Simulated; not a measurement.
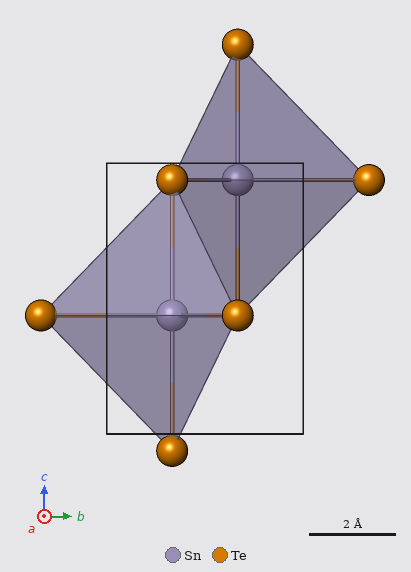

Starting structure of solid SnTe (built on the wurtzite type). Style: polyhedral. Shown: the cell of the calculation, along the a axis.

The calculation used an electronic-structure code, DFT, r2SCAN+rVV10, plane waves, PAW.

The input:
```yaml
crystal:
  lattice:
    - [5.3281266183, 0.0, 0.0]
    - [-2.6640633092, 4.614293006, 0.0]
    - [0.0, 0.0, 6.3509486535]
  atoms:
    - { symbol: Sn, position: [0.3333333333, 0.6666666667, -0.0624118336] }
    - { symbol: Sn, position: [0.6666666667, 0.3333333333, 0.4375881664] }
    - { symbol: Te, position: [0.3333333333, 0.6666666667, 0.4374118336] }
    - { symbol: Te, position: [0.6666666667, 0.3333333333, 0.9374118336] }
kpoints:
  mp_grid: { grid: [6, 6, 4] }
hamiltonian:
  xc: r2scan
  dispersion: rvv10
scf:
  occupations: { method: fermi_dirac, width: 0.03 }
relax:
  f_tol: 0.01
  cell: {}
  max_steps: 120
```

Launched with:
```bash
dft run input.yaml --threads 2 --pin off --max-ram 2211MiB --backend cpu --events-out ev --progress --plain --runs-dir out
```

**What does the optimiser find from here?**

Over 13 accepted moves (14 points after the start) the energy falls by 1.4 meV per atom. The pressure goes from 0.52 to 0.00 GPa. At 1 point the geometry stayed and the basis and grid were re-selected for the new cell (energy shift of less than 0.05 meV per atom at most each time). The largest moves relative to the cell, 0.067 Å, are those of Sn1, Sn2, Te3 and Te4. Sn2 goes along +c. By element the largest moves are Sn 0.067 Å, Te 0.067 Å. The volume changes by +2.0 %, with a = b 5.328 → 5.356 Å (+0.5 %), c 6.351 → 6.411 Å (+0.9 %). Among the contacts that change: Sn1–Te3 3.177 → 3.341 Å, Sn1–Te3 (another image) 3.174 → 3.070 Å, Sn1–Te4 3.076 → 3.095 Å. Among the angles between lasting bonds that change: Sn1–Te3–Sn2 90.0° → 92.5°, Sn1–Te3–Sn2 90.0° → 87.5°, Te3–Sn1–Te4 90.0° → 92.5°. The space group (tolerance 0.01 Å) goes from P6_3/mmc (No. 194) to P6_3mc (No. 186).

Final geometry:

```
CELL_PARAMETERS angstrom
5.35620 0.00000 0.00000
-2.67810 4.63861 0.00000
0.00000 0.00000 6.41110
ATOMIC_POSITIONS crystal
Sn 0.33333 0.66667 0.94807
Sn 0.66667 0.33333 0.44807
Te 0.33333 0.66667 0.42693
Te 0.66667 0.33333 0.92693
```

The end point in the same view:

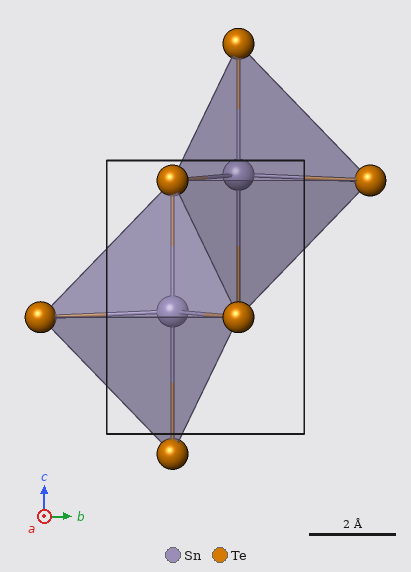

The r2SCAN+rVV10 relaxation behind this (4 atoms in its input) needed 3.9 min on 2 threads of Arm Neoverse V2, with a peak memory of 0.9 GiB. The host was shared, and the program was a development build.
